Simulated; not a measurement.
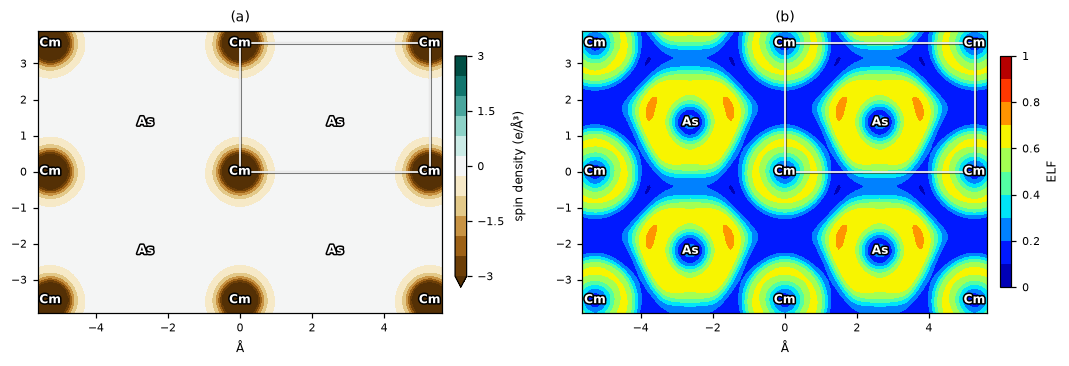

CmAs. (a) magnetisation density (up minus down); (b) electron localisation function on the (010) plane of the cell of the magnetic structure.

Space group P4/nmm (the run itself found P4mm); started from the PbO prototype, which need not be the ambient phase; the SCF solution may not be the lowest one; Hubbard U of 4 eV on Cm f only; the program warned that this state isn't the lowest known; spin-polarised.

Computed with an electronic-structure code, DFT PBE+U, scalar-relativistic, plane waves, PAW.

In a PAW calculation such maps are meaningful between the atoms, not at the nuclei.

```yaml
crystal:
  lattice:
    - [5.26610, 0.00000, 0.00000]
    - [0.00000, 5.26610, 0.00000]
    - [0.00000, 0.00000, 3.56370]
  atoms:
    - { symbol: Cm, position: [0.50000, 0.50000, 0.38420] }
    - { symbol: Cm, position: [0.00000, 0.00000, 0.61580] }
    - { symbol: As, position: [0.00000, 0.50000, 0.00000] }
    - { symbol: As, position: [0.50000, 0.00000, 0.00000] }
```

Interpret the plot.

Answer. Atoms in the plane: Cm and As.
Cm–As (2.97 Å): the ELF is about 0.25 at the midpoint.
Cm–As (3.43 Å): the ELF peaks at about 0.70 in the valence shell of As, 1.2 Å from its nucleus, and drops to about 0.10 between the two atoms.
The features right at Cm lie inside the PAW spheres, where the map follows smoothed inner orbitals and isn't to be read closely.
The largest spin moments sit on Cm: +6.9 μB and −6.9 μB in one cell of 4 atoms: antiferromagnetic in this solution, which needn't be the ground state, with nearest magnetic neighbours parallel and the sign changing further off. The cell of the calculation (4 atoms) carries 0.0 μB of net spin moment.

Time and hardware: a run of the PBE+U single point behind this (4 atoms in its input) needed 34 s of wall time on 2 threads of Arm Neoverse V1, with a peak memory of 0.71 GiB. Command: `dft run input.yaml --threads 2 --pin off --max-ram 3072MiB --backend cpu --events-out ev --progress --plain --runs-dir out`. The host was shared, so the time is rough. The program was a development build.
